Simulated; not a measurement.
**AlH$_{2}$ClF: molecular dynamics (part 1 of 3)**

The run: molecular dynamics of AlH$_{2}$ClF, multiplicity 2. Method and program: UKS PBE0-D4/6-31G*.

It belongs to a series of runs on one base structure; here: dynamics from the highest image of the converged band. Figures and captions count atoms from 1; the log counts them from 0 in places.

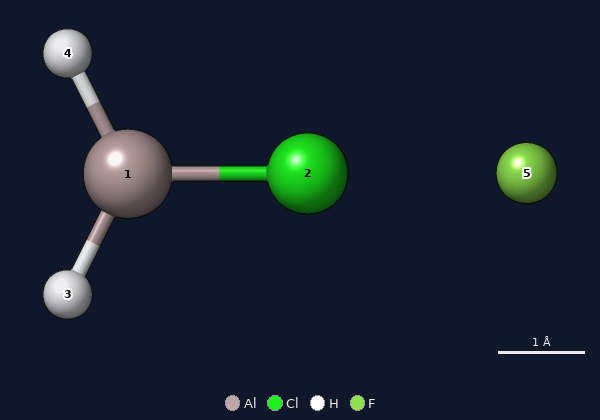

The structure as given in the input (ball-and-stick view, seen at a tilt; atoms are numbered from 1 in the order of the input). Sticks mark near contacts.

Input:
```yaml
crystal:
  periodic: [false, false, false]
  atoms:
    - { symbol: Al, position_ang: [-0.130861, 0.032505, -0.027834] }
    - { symbol: Cl, position_ang: [0.125774, -0.031562, 2.067001] }
    - { symbol: H, position_ang: [1.168571, 0.283626, -0.892748] }
    - { symbol: H, position_ang: [-1.602265, -0.17571, -0.567542] }
    - { symbol: F, position_ang: [0.438781, -0.108859, 4.621123] }
magnetization:
  spin_polarized: true
  initial_magnetization: 1
basis:
  gaussian: { orbitals: "6-31G*" }
hamiltonian:
  xc: pbe0
  dispersion: d4
md:
  timestep: 0.5
  n_steps: 200
  ensemble: nve
  temperature: 300.0
  initial_velocities: maxwell_boltzmann
  seed: 3975
```

Launched with:
```bash
dft run input.yaml --threads 2 --pin off --max-ram 3072MiB --backend cpu --events-out ev --progress --plain --runs-dir out
```

Output:
```
Engine: dft, x86_64-unknown-linux-gnu
Functional definition: PBE0
  parameter a = 0.25
  parameter kappa = 0.804
  parameter beta = 0.06672455060314922
  exchange = (1 - a)*pbe_x(kappa = kappa, mu = beta*pi^2/3) + a*exact_x
  correlation = pbe_c(beta = beta)
563 factors; integrals over basis functions are off by at most 5.8e-4 eV
mean field evaluation 1: about -21846.2575 eV, gradient 3.5e1 eV
mean field evaluation 2: about -21495.3698 eV, gradient 1.2e2 eV
mean field evaluation 4: about -21855.4794 eV, gradient 9.9e0 eV
mean field evaluation 8: about -21856.2282 eV, gradient 1.2e0 eV
mean field evaluation 16: about -21856.2490 eV, gradient 1.3e-4 eV
mean field evaluation 32: about -21856.2377 eV, gradient 1.4e0 eV
mean field -21856.24900196 eV, -803.2023361245 hartree, gradient 3.0e-7 eV, S^2 0.751489; 4 other end points of the search recorded, 0 dependent functions left out
the calculation of the forces begins
reference -21856.24903015 eV, -803.2023371603 hartree; 21, 20 occupied and 36, 37 virtual orbitals, 563 factors
md step     0: t =     0.00 fs  T =   300.0 K  F+E_penalty+E_count = -21856.30386154 eV  E_kin = 0.116334 eV  conserved = -21856.18752754 eV  (141 SCF iters)
these checks for a lower state are left out or cut short: starts, cluster_reference, orbital_swaps, neighbouring_geometries, increment
563 factors; integrals over basis functions are off by at most 5.8e-4 eV
mean field -21856.24860561 eV, -803.2023215588 hartree, gradient 1.9e-7 eV, S^2 0.751486; 0 other end points of the search recorded, 0 dependent functions left out
the calculation of the forces begins
reference -21856.24863379 eV, -803.2023225944 hartree; 21, 20 occupied and 36, 37 virtual orbitals, 563 factors
md step     1: t =     0.50 fs  T =   299.0 K  F+E_penalty+E_count = -21856.30346657 eV  E_kin = 0.115941 eV  conserved = -21856.18752555 eV  (93 SCF iters)
[... from here on the SCF iterations and repeated set-up lines of each step are left out, up to the last step ...]
md step     2: t =     1.00 fs  T =   296.1 K  F+E_penalty+E_count = -21856.30235600 eV  E_kin = 0.114835 eV  conserved = -21856.18752068 eV  (92 SCF iters)
md step     3: t =     1.50 fs  T =   291.6 K  F+E_penalty+E_count = -21856.30060593 eV  E_kin = 0.113092 eV  conserved = -21856.18751364 eV  (92 SCF iters)
md step     4: t =     2.00 fs  T =   285.8 K  F+E_penalty+E_count = -21856.29832775 eV  E_kin = 0.110822 eV  conserved = -21856.18750528 eV  (93 SCF iters)
md step     5: t =     2.50 fs  T =   278.9 K  F+E_penalty+E_count = -21856.29565414 eV  E_kin = 0.108158 eV  conserved = -21856.18749657 eV  (93 SCF iters)
md step     6: t =     3.00 fs  T =   271.4 K  F+E_penalty+E_count = -21856.29272400 eV  E_kin = 0.105236 eV  conserved = -21856.18748841 eV  (53 SCF iters)
md step     7: t =     3.50 fs  T =   263.5 K  F+E_penalty+E_count = -21856.28966800 eV  E_kin = 0.102187 eV  conserved = -21856.18748150 eV  (53 SCF iters)
md step     8: t =     4.00 fs  T =   255.6 K  F+E_penalty+E_count = -21856.28659674 eV  E_kin = 0.099120 eV  conserved = -21856.18747647 eV  (54 SCF iters)
md step     9: t =     4.50 fs  T =   247.9 K  F+E_penalty+E_count = -21856.28359156 eV  E_kin = 0.096118 eV  conserved = -21856.18747359 eV  (53 SCF iters)
md step    10: t =     5.00 fs  T =   240.4 K  F+E_penalty+E_count = -21856.28069974 eV  E_kin = 0.093227 eV  conserved = -21856.18747292 eV  (54 SCF iters)
md step    11: t =     5.50 fs  T =   233.3 K  F+E_penalty+E_count = -21856.27793348 eV  E_kin = 0.090459 eV  conserved = -21856.18747424 eV  (54 SCF iters)
md step    12: t =     6.00 fs  T =   226.4 K  F+E_penalty+E_count = -21856.27527318 eV  E_kin = 0.087796 eV  conserved = -21856.18747712 eV  (93 SCF iters)
md step    13: t =     6.50 fs  T =   219.7 K  F+E_penalty+E_count = -21856.27267413 eV  E_kin = 0.085193 eV  conserved = -21856.18748085 eV  (54 SCF iters)
md step    14: t =     7.00 fs  T =   213.0 K  F+E_penalty+E_count = -21856.27007698 eV  E_kin = 0.082592 eV  conserved = -21856.18748485 eV  (54 SCF iters)
md step    15: t =     7.50 fs  T =   206.1 K  F+E_penalty+E_count = -21856.26741940 eV  E_kin = 0.079931 eV  conserved = -21856.18748820 eV  (54 SCF iters)
md step    16: t =     8.00 fs  T =   199.0 K  F+E_penalty+E_count = -21856.26464971 eV  E_kin = 0.077160 eV  conserved = -21856.18749010 eV  (54 SCF iters)
md step    17: t =     8.50 fs  T =   191.5 K  F+E_penalty+E_count = -21856.26173941 eV  E_kin = 0.074250 eV  conserved = -21856.18748990 eV  (91 SCF iters)
md step    18: t =     9.00 fs  T =   183.6 K  F+E_penalty+E_count = -21856.25869349 eV  E_kin = 0.071206 eV  conserved = -21856.18748719 eV  (88 SCF iters)
md step    19: t =     9.50 fs  T =   175.5 K  F+E_penalty+E_count = -21856.25555659 eV  E_kin = 0.068075 eV  conserved = -21856.18748193 eV  (89 SCF iters)
md step    20: t =    10.00 fs  T =   167.5 K  F+E_penalty+E_count = -21856.25241358 eV  E_kin = 0.064939 eV  conserved = -21856.18747447 eV  (106 SCF iters)
md step    21: t =    10.50 fs  T =   159.7 K  F+E_penalty+E_count = -21856.24938354 eV  E_kin = 0.061918 eV  conserved = -21856.18746557 eV  (89 SCF iters)
md step    22: t =    11.00 fs  T =   152.5 K  F+E_penalty+E_count = -21856.24660757 eV  E_kin = 0.059151 eV  conserved = -21856.18745639 eV  (88 SCF iters)
md step    23: t =    11.50 fs  T =   146.4 K  F+E_penalty+E_count = -21856.24423131 eV  E_kin = 0.056783 eV  conserved = -21856.18744813 eV  (92 SCF iters)
md step    24: t =    12.00 fs  T =   141.7 K  F+E_penalty+E_count = -21856.24238535 eV  E_kin = 0.054943 eV  conserved = -21856.18744201 eV  (87 SCF iters)
md step    25: t =    12.50 fs  T =   138.6 K  F+E_penalty+E_count = -21856.24116630 eV  E_kin = 0.053727 eV  conserved = -21856.18743896 eV  (89 SCF iters)
md step    26: t =    13.00 fs  T =   137.1 K  F+E_penalty+E_count = -21856.24062240 eV  E_kin = 0.053183 eV  conserved = -21856.18743942 eV  (89 SCF iters)
md step    27: t =    13.50 fs  T =   137.5 K  F+E_penalty+E_count = -21856.24074624 eV  E_kin = 0.053303 eV  conserved = -21856.18744332 eV  (88 SCF iters)
md step    28: t =    14.00 fs  T =   139.3 K  F+E_penalty+E_count = -21856.24147631 eV  E_kin = 0.054026 eV  conserved = -21856.18745000 eV  (89 SCF iters)
md step    29: t =    14.50 fs  T =   142.5 K  F+E_penalty+E_count = -21856.24270698 eV  E_kin = 0.055249 eV  conserved = -21856.18745842 eV  (105 SCF iters)
md step    30: t =    15.00 fs  T =   146.6 K  F+E_penalty+E_count = -21856.24430484 eV  E_kin = 0.056838 eV  conserved = -21856.18746730 eV  (101 SCF iters)
md step    31: t =    15.50 fs  T =   151.3 K  F+E_penalty+E_count = -21856.24612855 eV  E_kin = 0.058653 eV  conserved = -21856.18747544 eV  (47 SCF iters)
md step    32: t =    16.00 fs  T =   156.2 K  F+E_penalty+E_count = -21856.24804807 eV  E_kin = 0.060566 eV  conserved = -21856.18748184 eV  (102 SCF iters)
md step    33: t =    16.50 fs  T =   161.1 K  F+E_penalty+E_count = -21856.24996051 eV  E_kin = 0.062475 eV  conserved = -21856.18748587 eV  (48 SCF iters)
md step    34: t =    17.00 fs  T =   165.8 K  F+E_penalty+E_count = -21856.25180016 eV  E_kin = 0.064313 eV  conserved = -21856.18748736 eV  (105 SCF iters)
md step    35: t =    17.50 fs  T =   170.3 K  F+E_penalty+E_count = -21856.25354170 eV  E_kin = 0.066055 eV  conserved = -21856.18748648 eV  (94 SCF iters)
md step    36: t =    18.00 fs  T =   174.6 K  F+E_penalty+E_count = -21856.25519719 eV  E_kin = 0.067713 eV  conserved = -21856.18748379 eV  (104 SCF iters)
md step    37: t =    18.50 fs  T =   178.8 K  F+E_penalty+E_count = -21856.25680787 eV  E_kin = 0.069328 eV  conserved = -21856.18748006 eV  (104 SCF iters)
md step    38: t =    19.00 fs  T =   183.0 K  F+E_penalty+E_count = -21856.25843256 eV  E_kin = 0.070957 eV  conserved = -21856.18747600 eV  (91 SCF iters)
md step    39: t =    19.50 fs  T =   187.4 K  F+E_penalty+E_count = -21856.26013525 eV  E_kin = 0.072663 eV  conserved = -21856.18747243 eV  (89 SCF iters)
md step    40: t =    20.00 fs  T =   192.1 K  F+E_penalty+E_count = -21856.26197275 eV  E_kin = 0.074503 eV  conserved = -21856.18746999 eV  (91 SCF iters)
md step    41: t =    20.50 fs  T =   197.3 K  F+E_penalty+E_count = -21856.26398437 eV  E_kin = 0.076515 eV  conserved = -21856.18746915 eV  (91 SCF iters)
md step    42: t =    21.00 fs  T =   203.0 K  F+E_penalty+E_count = -21856.26618454 eV  E_kin = 0.078714 eV  conserved = -21856.18747014 eV  (90 SCF iters)
md step    43: t =    21.50 fs  T =   209.1 K  F+E_penalty+E_count = -21856.26855870 eV  E_kin = 0.081086 eV  conserved = -21856.18747309 eV  (91 SCF iters)
md step    44: t =    22.00 fs  T =   215.5 K  F+E_penalty+E_count = -21856.27106248 eV  E_kin = 0.083585 eV  conserved = -21856.18747763 eV  (91 SCF iters)
md step    45: t =    22.50 fs  T =   222.1 K  F+E_penalty+E_count = -21856.27362503 eV  E_kin = 0.086142 eV  conserved = -21856.18748348 eV  (97 SCF iters)
md step    46: t =    23.00 fs  T =   228.6 K  F+E_penalty+E_count = -21856.27615483 eV  E_kin = 0.088665 eV  conserved = -21856.18749009 eV  (111 SCF iters)
md step    47: t =    23.50 fs  T =   234.8 K  F+E_penalty+E_count = -21856.27854849 eV  E_kin = 0.091052 eV  conserved = -21856.18749677 eV  (92 SCF iters)
md step    48: t =    24.00 fs  T =   240.3 K  F+E_penalty+E_count = -21856.28070160 eV  E_kin = 0.093199 eV  conserved = -21856.18750279 eV  (92 SCF iters)
md step    49: t =    24.50 fs  T =   245.0 K  F+E_penalty+E_count = -21856.28252064 eV  E_kin = 0.095013 eV  conserved = -21856.18750745 eV  (92 SCF iters)
md step    50: t =    25.00 fs  T =   248.7 K  F+E_penalty+E_count = -21856.28393449 eV  E_kin = 0.096424 eV  conserved = -21856.18751000 eV  (93 SCF iters)
md step    51: t =    25.50 fs  T =   251.2 K  F+E_penalty+E_count = -21856.28490488 eV  E_kin = 0.097395 eV  conserved = -21856.18751004 eV  (92 SCF iters)
md step    52: t =    26.00 fs  T =   252.5 K  F+E_penalty+E_count = -21856.28543310 eV  E_kin = 0.097926 eV  conserved = -21856.18750740 eV  (92 SCF iters)
md step    53: t =    26.50 fs  T =   252.9 K  F+E_penalty+E_count = -21856.28556233 eV  E_kin = 0.098060 eV  conserved = -21856.18750230 eV  (89 SCF iters)
md step    54: t =    27.00 fs  T =   252.4 K  F+E_penalty+E_count = -21856.28537427 eV  E_kin = 0.097879 eV  conserved = -21856.18749530 eV  (90 SCF iters)
md step    55: t =    27.50 fs  T =   251.4 K  F+E_penalty+E_count = -21856.28497975 eV  E_kin = 0.097492 eV  conserved = -21856.18748733 eV  (91 SCF iters)
md step    56: t =    28.00 fs  T =   250.2 K  F+E_penalty+E_count = -21856.28450418 eV  E_kin = 0.097025 eV  conserved = -21856.18747952 eV  (107 SCF iters)
md step    57: t =    28.50 fs  T =   249.1 K  F+E_penalty+E_count = -21856.28406971 eV  E_kin = 0.096597 eV  conserved = -21856.18747305 eV  (135 SCF iters)
md step    58: t =    29.00 fs  T =   248.4 K  F+E_penalty+E_count = -21856.28377690 eV  E_kin = 0.096308 eV  conserved = -21856.18746892 eV  (94 SCF iters)
md step    59: t =    29.50 fs  T =   248.1 K  F+E_penalty+E_count = -21856.28368909 eV  E_kin = 0.096221 eV  conserved = -21856.18746779 eV  (91 SCF iters)
md step    60: t =    30.00 fs  T =   248.5 K  F+E_penalty+E_count = -21856.28382261 eV  E_kin = 0.096353 eV  conserved = -21856.18746977 eV  (90 SCF iters)
md step    61: t =    30.50 fs  T =   249.3 K  F+E_penalty+E_count = -21856.28414480 eV  E_kin = 0.096670 eV  conserved = -21856.18747447 eV  (91 SCF iters)
md step    62: t =    31.00 fs  T =   250.4 K  F+E_penalty+E_count = -21856.28458032 eV  E_kin = 0.097099 eV  conserved = -21856.18748107 eV  (92 SCF iters)
md step    63: t =    31.50 fs  T =   251.5 K  F+E_penalty+E_count = -21856.28502443 eV  E_kin = 0.097536 eV  conserved = -21856.18748836 eV  (91 SCF iters)
md step    64: t =    32.00 fs  T =   252.4 K  F+E_penalty+E_count = -21856.28536123 eV  E_kin = 0.097866 eV  conserved = -21856.18749518 eV  (91 SCF iters)
md step    65: t =    32.50 fs  T =   252.7 K  F+E_penalty+E_count = -21856.28548267 eV  E_kin = 0.097982 eV  conserved = -21856.18750047 eV  (97 SCF iters)
md step    66: t =    33.00 fs  T =   252.2 K  F+E_penalty+E_count = -21856.28530559 eV  E_kin = 0.097802 eV  conserved = -21856.18750342 eV  (91 SCF iters)
md step    67: t =    33.50 fs  T =   250.9 K  F+E_penalty+E_count = -21856.28478404 eV  E_kin = 0.097280 eV  conserved = -21856.18750371 eV  (92 SCF iters)
md step    68: t =    34.00 fs  T =   248.6 K  F+E_penalty+E_count = -21856.28391487 eV  E_kin = 0.096414 eV  conserved = -21856.18750134 eV  (92 SCF iters)
md step    69: t =    34.50 fs  T =   245.6 K  F+E_penalty+E_count = -21856.28273703 eV  E_kin = 0.095240 eV  conserved = -21856.18749678 eV  (94 SCF iters)
md step    70: t =    35.00 fs  T =   242.0 K  F+E_penalty+E_count = -21856.28132478 eV  E_kin = 0.093834 eV  conserved = -21856.18749070 eV  (92 SCF iters)
md step    71: t =    35.50 fs  T =   238.0 K  F+E_penalty+E_count = -21856.27977670 eV  E_kin = 0.092293 eV  conserved = -21856.18748396 eV  (94 SCF iters)
md step    72: t =    36.00 fs  T =   234.0 K  F+E_penalty+E_count = -21856.27820231 eV  E_kin = 0.090725 eV  conserved = -21856.18747729 eV  (91 SCF iters)
md step    73: t =    36.50 fs  T =   230.1 K  F+E_penalty+E_count = -21856.27670880 eV  E_kin = 0.089237 eV  conserved = -21856.18747167 eV  (94 SCF iters)
md step    74: t =    37.00 fs  T =   226.7 K  F+E_penalty+E_count = -21856.27538790 eV  E_kin = 0.087920 eV  conserved = -21856.18746761 eV  (93 SCF iters)
md step    75: t =    37.50 fs  T =   223.9 K  F+E_penalty+E_count = -21856.27430625 eV  E_kin = 0.086841 eV  conserved = -21856.18746556 eV  (108 SCF iters)
md step    76: t =    38.00 fs  T =   221.9 K  F+E_penalty+E_count = -21856.27349833 eV  E_kin = 0.086033 eV  conserved = -21856.18746566 eV  (92 SCF iters)
md step    77: t =    38.50 fs  T =   220.5 K  F+E_penalty+E_count = -21856.27296322 eV  E_kin = 0.085495 eV  conserved = -21856.18746792 eV  (93 SCF iters)
md step    78: t =    39.00 fs  T =   219.7 K  F+E_penalty+E_count = -21856.27266483 eV  E_kin = 0.085193 eV  conserved = -21856.18747210 eV  (91 SCF iters)
md step    79: t =    39.50 fs  T =   219.3 K  F+E_penalty+E_count = -21856.27253584 eV  E_kin = 0.085058 eV  conserved = -21856.18747790 eV  (91 SCF iters)
md step    80: t =    40.00 fs  T =   219.2 K  F+E_penalty+E_count = -21856.27248425 eV  E_kin = 0.085000 eV  conserved = -21856.18748446 eV  (93 SCF iters)
md step    81: t =    40.50 fs  T =   219.0 K  F+E_penalty+E_count = -21856.27240373 eV  E_kin = 0.084913 eV  conserved = -21856.18749120 eV  (93 SCF iters)
md step    82: t =    41.00 fs  T =   218.4 K  F+E_penalty+E_count = -21856.27218482 eV  E_kin = 0.084688 eV  conserved = -21856.18749732 eV  (97 SCF iters)
md step    83: t =    41.50 fs  T =   217.2 K  F+E_penalty+E_count = -21856.27172781 eV  E_kin = 0.084226 eV  conserved = -21856.18750204 eV  (95 SCF iters)
md step    84: t =    42.00 fs  T =   215.2 K  F+E_penalty+E_count = -21856.27095525 eV  E_kin = 0.083451 eV  conserved = -21856.18750468 eV  (96 SCF iters)
md step    85: t =    42.50 fs  T =   212.3 K  F+E_penalty+E_count = -21856.26982351 eV  E_kin = 0.082318 eV  conserved = -21856.18750541 eV  (104 SCF iters)
md step    86: t =    43.00 fs  T =   208.4 K  F+E_penalty+E_count = -21856.26832781 eV  E_kin = 0.080825 eV  conserved = -21856.18750272 eV  (118 SCF iters)
md step    87: t =    43.50 fs  T =   203.8 K  F+E_penalty+E_count = -21856.26650915 eV  E_kin = 0.079012 eV  conserved = -21856.18749739 eV  (97 SCF iters)
md step    88: t =    44.00 fs  T =   198.5 K  F+E_penalty+E_count = -21856.26444903 eV  E_kin = 0.076959 eV  conserved = -21856.18749007 eV  (100 SCF iters)
md step    89: t =    44.50 fs  T =   192.8 K  F+E_penalty+E_count = -21856.26226103 eV  E_kin = 0.074779 eV  conserved = -21856.18748160 eV  (72 SCF iters)
```

Run time: the PBE0-D4/6-31G* dynamics run behind this (5 atoms in its input) took 5.3 min on 2 threads of Intel Xeon 6975P-C (Granite Rapids), with a peak memory of 0.17 GiB. The host was shared with other jobs. The program was a development build.
